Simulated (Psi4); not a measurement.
## Interaction calculation, with input and output: SiH$_{4}$OF (charge −1) (part 1 of 2)

- system: SiH$_{4}$OF, charge −1, SMILES [SiH3-].OF
- method: PBE/def2-TZVPPD, RKS, dispersion D2 (Psi4 1.11)

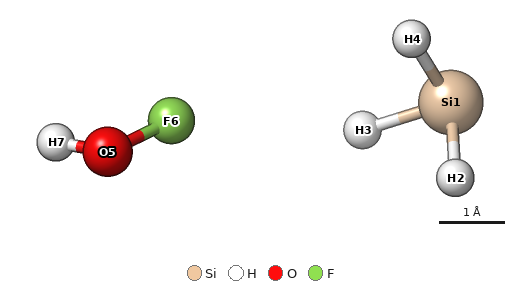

*The structure as given in the input (ball-and-stick view, seen at a tilt; atoms are numbered from 1 in the order of the input).*

### Input (run.py)
```python
import psi4

psi4.set_memory(1600000000)
psi4.set_num_threads(1)
psi4.core.set_output_file('psi4.out', False)

mol = psi4.geometry("""
-1 1
Si     0.539700    -0.050720    -0.300900
H      0.426600     0.622270     1.085900
H     -0.298500    -1.283720     0.106800
H     -0.667800     0.712180    -0.891800
--
0 1
O     -4.770220    -1.093880     1.583560
F     -3.653080    -1.241750     0.776910
H     -5.273090    -1.902240     1.392110
symmetry c1
no_reorient
no_com
""")

psi4.set_options({
    'reference': 'rks',
})

e = psi4.energy('pbe-d2/def2-TZVPPD', bsse_type='cp')
print('E =', round(e, 9))
```

Hardware: 1 thread of AMD EPYC (Zen 3), 24 GiB of memory available, shared host.

Command:
```bash
python run.py
```

### The program's output
```
Psi4 1.11 release

   => Loading Basis Set <=

    Name: DEF2-TZVPPD
    Role: ORBITAL
    Keyword: BASIS

   => PBE-D2: Empirical Dispersion <=

        s6 =       0.750000
    alpha6 =      20.000000
       sr6 =       1.100000

         ---------------------------------------------------------
                                   SCF
                              RKS Reference
                        1 Threads,   1525 MiB Core
         ---------------------------------------------------------

  ==> Geometry <==

    Molecular point group: c1
    Full point group: C1

    Geometry (in Bohr), charge = 0, multiplicity = 1:

       Center              X                  Y                   Z               Mass
    ------------   -----------------  -----------------  -----------------  -----------------
      Gh(SI)          1.019885189910    -0.095846909083    -0.568618591150    27.976926534650
      Gh(H)           0.806157165120     1.175919876089     2.052053599635     1.007825032230
      Gh(H)          -0.564083248449    -2.425879221773     0.201822750199     1.007825032230
      Gh(H)          -1.261959106581     1.345825152029    -1.685257758683     1.007825032230
         O           -9.014409358181    -2.067133614116     2.992494703230    15.994914619570
         F           -6.903320714388    -2.346567416287     1.468147124129    18.998403162730
         H           -9.964695934890    -3.594712624891     2.630706636511     1.007825032230

  Running in c1 symmetry.

  Rotational constants: A =      1.58369  B =      0.02220  C =      0.02205 [cm^-1]
  Rotational constants: A =  47477.80938  B =    665.68622  C =    661.04599 [MHz]
  Nuclear repulsion =   34.420580628892964

  Charge       = 0
  Multiplicity = 1
  Electrons    = 18
  Nalpha       = 9
  Nbeta        = 9

  ==> Algorithm <==

  SCF Algorithm Type is DF.
  DIIS enabled.
  MOM disabled.
  Fractional occupation disabled.
  Guess Type is SAD.
  Energy threshold   = 1.00e-06
  Density threshold  = 1.00e-06
  Integral threshold = 1.00e-12

  ==> Primary Basis <==

  Basis Set: DEF2-TZVPPD
    Blend: DEF2-TZVPPD
    Number of shells: 72
    Number of basis functions: 196
    Number of Cartesian functions: 219
    Spherical Harmonics?: true
    Max angular momentum: 3

  ==> DFT Potential <==

   => LibXC <=

    Version 7.1.2

   => Composite Functional: PBE-D2 <=

    PBE GGA Exchange-Correlation Functional

    Deriv               =              1
    GGA                 =           TRUE
    Meta                =          FALSE

    Exchange Hybrid     =          FALSE
    MP2 Hybrid          =          FALSE

   => Exchange Functionals <=

    1.0000     XC_GGA_X_PBE

   => Correlation Functionals <=

    1.0000     XC_GGA_C_PBE

   => LibXC Density Thresholds  <==

    XC_GGA_C_PBE:  1.00E-12
    XC_GGA_X_PBE:  1.00E-15

   => Molecular Quadrature <=

    Radial Scheme          =       TREUTLER
    Pruning Scheme         =           NONE
    Nuclear Scheme         =       TREUTLER

    Blocking Scheme        =         OCTREE
    BS radius alpha        =              1
    Pruning alpha          =              1
    Radial Points          =             75
    Spherical Points       =            302
    Total Points           =         154514
    Total Blocks           =           1193
    Max Points             =            256
    Max Functions          =            176
    Weights Tolerance      =       1.00E-15

   => Loading Basis Set <=

    Name: (DEF2-TZVPPD AUX)
    Role: JKFIT
    Keyword: DF_BASIS_SCF

  ==> Integral Setup <==

  DFHelper Memory: AOs need 0.095 GiB; user supplied 0.548 GiB.
  SCF_SUBTYPE=INCORE selected. In-core MEM_DF algorithm will be used.
  Using in-core AOs.

  ==> MemDFJK: Density-Fitted J/K Matrices <==

    J tasked:                   Yes
    K tasked:                    No
    wK tasked:                   No
    Memory [MiB]:               561
    Algorithm:                 Core
    Schwarz Cutoff:           1E-12
    Mask sparsity (%):      15.2176
    Fitting Condition:        1E-10

   => Auxiliary Basis Set <=

  Basis Set: (DEF2-TZVPPD AUX)
    Blend: DEF2-UNIVERSAL-JKFIT
    Number of shells: 112
    Number of basis functions: 354
    Number of Cartesian functions: 421
    Spherical Harmonics?: true
    Max angular momentum: 4

  Cached 100.0% of DFT collocation blocks in 0.569 [GiB].

  Minimum eigenvalue in the overlap matrix is 3.4394548905E-04.
  Reciprocal condition number of the overlap matrix is 5.2208905410E-05.
    Using symmetric orthogonalization.

  ==> Pre-Iterations <==

  SCF Guess: Superposition of Atomic Densities via on-the-fly atomic UHF (no occupation information).

   -------------------------
    Irrep   Nso     Nmo
   -------------------------
     A        196     196
   -------------------------
    Total     196     196
   -------------------------

  ==> Iterations <==

                           Total Energy        Delta E     RMS |[F,P]|

   @DF-RKS iter SAD:  -175.17652432880593   -1.75177e+02   0.00000e+00
   @DF-RKS iter   1:  -175.36938992246186   -1.92866e-01   2.54937e-03 DIIS/ADIIS
   @DF-RKS iter   2:  -175.08922234742641    2.80168e-01   4.96293e-03 DIIS/ADIIS
   @DF-RKS iter   3:  -175.43666604408412   -3.47444e-01   1.20809e-03 DIIS/ADIIS
   @DF-RKS iter   4:  -175.45186622096685   -1.52002e-02   3.23959e-04 DIIS/ADIIS
   @DF-RKS iter   5:  -175.45313556517084   -1.26934e-03   8.54375e-05 DIIS
   @DF-RKS iter   6:  -175.45323173234257   -9.61672e-05   5.28128e-06 DIIS
   @DF-RKS iter   7:  -175.45323208989203   -3.57549e-07   6.48857e-07 DIIS
  Energy and wave function converged.

  ==> Post-Iterations <==

   Electrons on quadrature grid:
      Ntotal   =   17.9999945969 ; deviation = -5.403e-06

    Orbital Energies [Eh]
    ---------------------

    Doubly Occupied:

       1A    -24.306042     2A    -18.856511     3A     -1.174669
       4A     -0.889777     5A     -0.540268     6A     -0.453658
       7A     -0.421335     8A     -0.327686     9A     -0.260762

    Virtual:

      10A     -0.092993    11A     -0.019810    12A      0.033198
      13A      0.063854    14A      0.065520    15A      0.071994
      16A      0.099577    17A      0.108648    18A      0.115246
      19A      0.134280    20A      0.145650    21A      0.151159
      22A      0.160927    23A      0.167480    24A      0.169535
      25A      0.178008    26A      0.185046    27A      0.192529
      28A      0.198230    29A      0.227850    30A      0.253323
      31A      0.261749    32A      0.321740    33A      0.323764
      34A      0.330632    35A      0.346398    36A      0.352796
      37A      0.357945    38A      0.369650    39A      0.374540
      40A      0.384388    41A      0.388398    42A      0.415599
      43A      0.419925    44A      0.422838    45A      0.437616
      46A      0.446543    47A      0.457443    48A      0.482659
      49A      0.511788    50A      0.533958    51A      0.558813
      52A      0.578381    53A      0.601607    54A      0.606102
      55A      0.626848    56A      0.648655    57A      0.650332
      58A      0.667045    59A      0.678525    60A      0.705097
      61A      0.718608    62A      0.760950    63A      0.763716
      64A      0.845686    65A      0.851860    66A      0.858619
      67A      0.889216    68A      0.903256    69A      0.916861
      70A      0.954864    71A      0.964987    72A      1.044783
      73A      1.066844    74A      1.079165    75A      1.090639
      76A      1.138863    77A      1.242718    78A      1.251440
      79A      1.288232    80A      1.301187    81A      1.369417
      82A      1.390083    83A      1.398010    84A      1.430911
      85A      1.517406    86A      1.568421    87A      1.577365
      88A      1.604598    89A      1.713801    90A      1.743494
      91A      1.751247    92A      1.756987    93A      1.823586
      94A      1.832507    95A      1.851403    96A      1.894400
      97A      1.924218    98A      1.947204    99A      2.013006
     100A      2.112470   101A      2.130808   102A      2.141988
     103A      2.149993   104A      2.168171   105A      2.172781
     106A      2.176912   107A      2.193814   108A      2.275718
     109A      2.376078   110A      2.497192   111A      2.533770
     112A      2.635586   113A      2.678678   114A      2.679561
     115A      2.853351   116A      3.127548   117A      3.131542
     118A      3.200865   119A      3.233661   120A      3.340271
     121A      3.366924   122A      3.662783   123A      3.666250
     124A      3.722912   125A      3.725877   126A      3.749535
     127A      3.765917   128A      3.845176   129A      3.850726
     130A      3.899437   131A      3.924990   132A      3.978079
     133A      3.978757   134A      4.090257   135A      4.094600
     136A      4.137726   137A      4.153429   138A      4.192910
     139A      4.300518   140A      4.313467   141A      4.439258
     142A      4.471631   143A      4.533981   144A      4.544540
     145A      4.781005   146A      4.791836   147A      4.800865
     148A      4.821980   149A      4.849651   150A      4.907261
     151A      4.912151   152A      4.913760   153A      4.938258
     154A      4.943842   155A      5.031937   156A      5.190085
     157A      5.232979   158A      5.517359   159A      5.521008
     160A      5.683604   161A      5.697870   162A      6.167374
     163A      6.208184   164A      6.226172   165A      6.388909
     166A      6.432247   167A      6.441867   168A      6.545146
     169A      6.550383   170A      6.577310   171A      6.714526
     172A      6.721988   173A      6.746877   174A      6.790680
     175A      6.952523   176A      7.167707   177A      7.259774
     178A      7.491217   179A      8.006516   180A      8.278925
     181A      8.293273   182A      8.536732   183A      8.579113
     184A      9.109540   185A      9.111346   186A      9.119696
     187A      9.480935   188A      9.639168   189A      9.639499
     190A     20.196812   191A     28.698016   192A     28.772308
     193A     28.782739   194A     43.278077   195A     56.910076
     196A    107.339885

    Final Occupation by Irrep:
              A
    DOCC [     9 ]
    NA   [     9 ]
    NB   [     9 ]

  @DF-RKS Final Energy:  -175.45323208989203

   => Energetics <=

    Nuclear Repulsion Energy =             34.4205806288929637
    One-Electron Energy =                -311.6225800765815279
    Two-Electron Energy =                 120.8998046320710671
    DFT Exchange-Correlation Energy =     -19.1509838049186527
    Empirical Dispersion Energy =          -0.0000534693559127
    VV10 Nonlocal Energy =                  0.0000000000000000
    Total Energy =                       -175.4532320898920261

Computation Completed

Properties will be evaluated at   0.000000,   0.000000,   0.000000 [a0]

Properties computed using the SCF density matrix

 Multipole Moments:

 ------------------------------------------------------------------------------------
     Multipole            Electronic (a.u.)      Nuclear  (a.u.)        Total (a.u.)
 ------------------------------------------------------------------------------------

 L = 1.  Multiply by 2.5417464519 to convert [e a0] to [Debye]
 Dipole X            :        143.7213964         -144.2098572           -0.4884609
 Dipole Y            :         40.7275321          -41.2508883           -0.5233562
 Dipole Z            :        -39.8039683           39.7839884           -0.0199799
 Magnitude           :                                                    0.7161668

 ------------------------------------------------------------------------------------

	total time  =          8 seconds =       0.13 minutes

    Psi4 run time: 0:00:07.49

    -----------------------------------------------------------------------
                               Psi4 1.11 release

    h
    h
    h

    -----------------------------------------------------------------------

    Memory:     1.5 GiB
    Threads:    1
                ecpint, einsums, f̶o̶r̶t̶e̶, gauxc, gcp, g̶d̶m̶a̶, geometric, g̶p̶u̶_̶d̶f̶c̶c̶,
                i̶n̶t̶e̶g̶r̶a̶t̶o̶r̶x̶x̶, i̶p̶i̶, libefp, m̶d̶i̶, m̶p̶2̶d̶, m̶r̶c̶c̶, ooo,
                o̶p̶e̶n̶f̶e̶r̶m̶i̶o̶n̶p̶s̶i̶4̶, pcmsolver, p̶s̶i̶4̶f̶o̶c̶k̶c̶i̶, p̶s̶i̶x̶a̶s̶,
                p̶y̶e̶i̶n̶s̶u̶m̶s̶, r̶e̶s̶p̶, s̶i̶m̶i̶n̶t̶, s̶n̶s̶m̶p̶2̶,
                v̶2̶r̶d̶m̶_̶c̶a̶s̶s̶c̶f̶

  ==> Geometry <==

    Molecular point group: c1
    Full point group: C1

    Geometry (in Bohr), charge = -1, multiplicity = 1:
```

Cost: the Psi4 run behind this (7 atoms in its input) took 30 s on one thread of AMD EPYC 7B13 (Zen 3). The machine was shared, so the time is rough.
